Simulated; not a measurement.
The calculation's input:

```
crystal:
  periodic: [false, false, false]
  atoms:
    - {symbol: In, position_ang: [-0.923646, 0.335215, 0.774578]}
    - {symbol: N, position_ang: [1.284794, 0.094823, 0.327696]}
    - {symbol: C, position_ang: [-0.806560, -0.451907, -1.188427]}
    - {symbol: H, position_ang: [0.614837, -0.287090, -0.675969]}
    - {symbol: Cl, position_ang: [-1.258933, 1.195118, 2.904018]}
    - {symbol: H, position_ang: [1.884548, 0.900123, 0.183218]}
    - {symbol: H, position_ang: [1.842028, -0.616510, 0.788764]}
    - {symbol: H, position_ang: [-1.295652, 0.238470, -1.885786]}
    - {symbol: H, position_ang: [-1.341516, -1.408143, -1.228191]}
basis:
  gaussian: {orbitals: def2-TZVPP}
hamiltonian: {xc: pbe0, dispersion: d4}
output: {orbitals: {seedname: orbitals}}
```

Run with:

```sh
dft run in.yaml --threads 4 --pin off --events-out ev --progress --plain --max-ram 9574MiB
```

A transition-state structure; geometry: PBE0-D4/def2-TZVP; core potentials replace the inner electrons of In.

Level of theory: RKS PBE0-D4/def2-TZVPP.

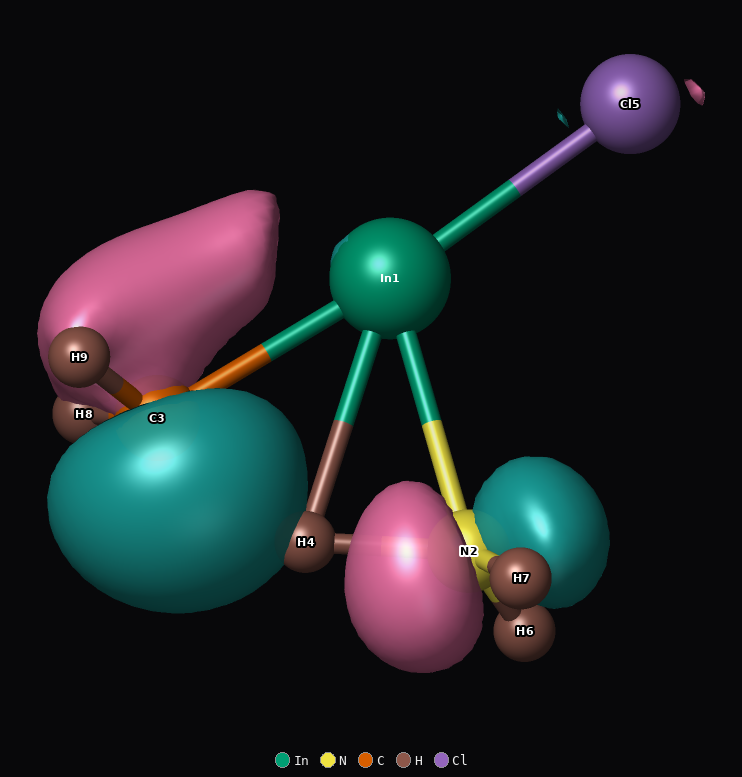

CH₅ClInN. One frontier orbital at ±0.15 Å⁻³ᐟ² (teal and pink are the two phases), seen at a tilt.

> Which orbital is it: HOMO or LUMO?

The HOMO, at −5.99 eV. It lies mainly on C3 (about 45 %), N2 (about 20 %), In1 (about 15 %) and H4 (about 5 %).

Timing: the PBE0-D4/def2-TZVPP run behind this (9 atoms in its input) took 2.6 s (wall time) on 4 threads of Arm Neoverse V2. The host was shared, so the time is rough. The program was a development build.
